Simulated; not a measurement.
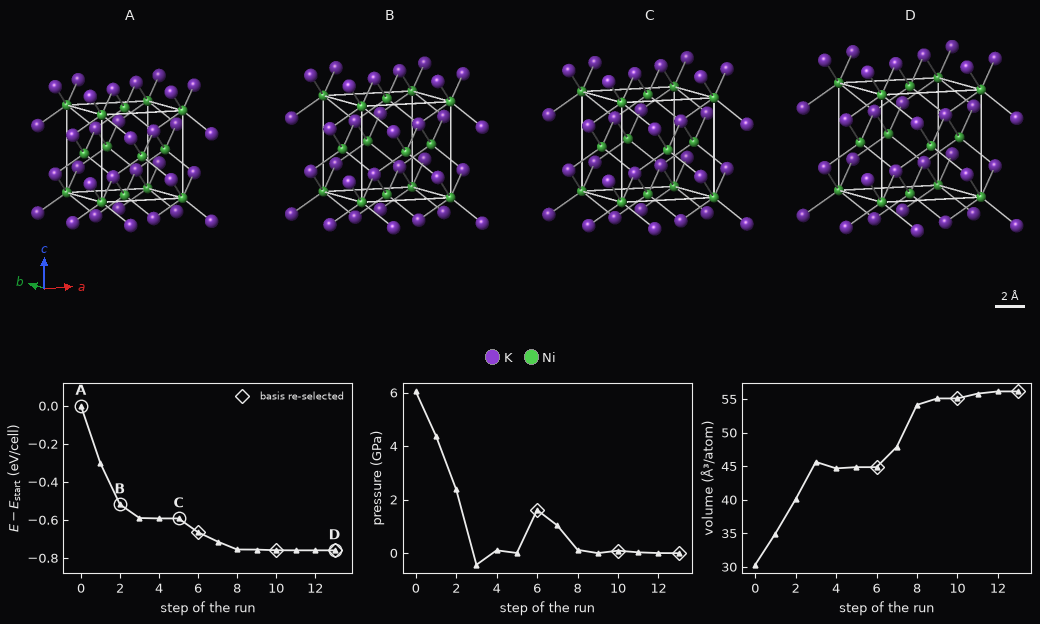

Frames of a relaxation of crystalline KNi (a generated structure, set up in F-43m), marked on the history of the run. A ball-and-stick model of the conventional cell (4 times the calculation's cell), seen slightly off an axis. Lengths and directions refer to the drawn axes.

The run lets cell and atoms move.

The calculation used Kohn-Sham DFT of a periodic cell, PBE, built-in PAW.

Input file:
```yaml
crystal:
  lattice:
    - [0.0, 3.11793364, 3.11793364]
    - [3.11793364, 0.0, 3.11793364]
    - [3.11793364, 3.11793364, 0.0]
  atoms:
    - { symbol: K, position: [0.75, 0.75, 0.75] }
    - { symbol: Ni, position: [0.0, 0.0, 0.0], spin: 1.0 }
hamiltonian:
  xc: pbe
  pseudopotentials: { kind: paw }
magnetization:
  spin_polarized: true
kpoints:
  mp_grid: { grid: [5, 5, 5] }
scf:
  occupations: { method: fermi_dirac, width: 0.05 }
output:
  forces: true
  stress: true
  eigenvalues: true
relax:
  f_tol: 0.01
  max_steps: 40
  cell: { stress_tol: 0.05 }
```

Command:
```bash
dft run input.yaml --threads 2 --pin off --max-ram 5632MiB --backend cpu --events-out ev --progress --plain --runs-dir out
```

What happens along the run?

No atom moves by more than 0.005 Å relative to the cell. The drawn cell changes as follows: a = b = c 6.236 → 7.659 Å (+22.8 %); the volume changes by +85.3 %. Among the contacts that change: K–Ni 2.700 → 3.316 Å. The space group stays F-43m (No. 216). Over 10 accepted moves (13 points after the start) the energy falls by 0.760 eV per cell of the calculation. All forces vanish by symmetry, so only the cell relaxes. The pressure goes from 6.05 to 0.00 GPa. At 3 points the geometry stayed and the basis and grid were re-selected for the new cell (energy shift of 72.5 meV per cell of the calculation at most each time). Cost: 48 s on 2 threads of Intel(R) Xeon(R) Platinum 8259CL CPU @ 2.50GHz (Skylake/Cascade Lake), on a shared host, peak memory 0.47 GiB. Energy changes below include the shifts from bases selected anew. From step 0 to 2: volume +32.2 %, energy −0.518 eV per cell of the calculation. From step 2 to 5: volume +12.0 %, energy −73.6 meV per cell of the calculation. From step 5 to 13: volume +25.2 %, energy −0.168 eV per cell of the calculation.

```csv
step,"E − E(0), meV/atom","pressure, GPa","volume, Å³/atom",note
0,0.00,6.05,30.311,
1,-151.32,4.38,34.964,
2,-259.18,2.38,40.070,
3,-294.88,-0.44,45.650,
4,-295.93,0.10,44.682,
5,-295.98,0.00,44.864,
6,-332.22,1.61,44.864,"same geometry, new basis"
7,-356.66,1.03,47.881,
8,-377.64,0.12,54.149,
9,-377.91,0.00,55.107,
10,-379.61,0.09,55.107,"same geometry, new basis"
11,-379.84,0.03,55.827,
12,-379.85,0.00,56.152,
13,-379.89,0.00,56.152,"same geometry, new basis"
```

Limits of the set-up: only the magnetic order of this start and cell was tried (total moment 1.0 μB per cell).
